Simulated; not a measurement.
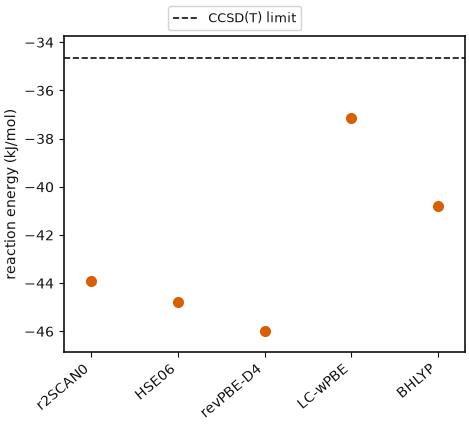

Electronic reaction energy of GaBH₃F ([BH2][GaH][F]) + CH₅BOSi ([SiH3]B1CO1) → CH₄B₂O (BB1CO1) + GaSiH₄F ([F][GaH][SiH3]) (SMILES in brackets) at several levels (functionals in def2-TZVPP unless a basis is named), isolated molecules at PBE0-D4 triple-zeta geometries, minima by their frequencies, no zero-point or thermal terms. The line is frozen-core CCSD(T) at the basis limit (MP2 extrapolated from triple and quadruple zeta, plus CCSD(T) less MP2 in a smaller set). No dispersion term is added to r2SCAN0, HSE06, LC-wPBE and BHLYP.

**Which level comes closest to the line (CCSD(T) limit), and which misses most?**

Closest LC-wPBE (−37.1 kJ/mol), against −34.7 kJ/mol; farthest revPBE-D4 (−46.0 kJ/mol).

**What range do the values span, the line included?**

From −46.0 kJ/mol (revPBE-D4) to −34.7 kJ/mol (CCSD(T) limit).

Known limits of this run: no scalar relativity up to krypton; outer-core shells are correlated without core-valence functions, which makes the correlated values less sure.
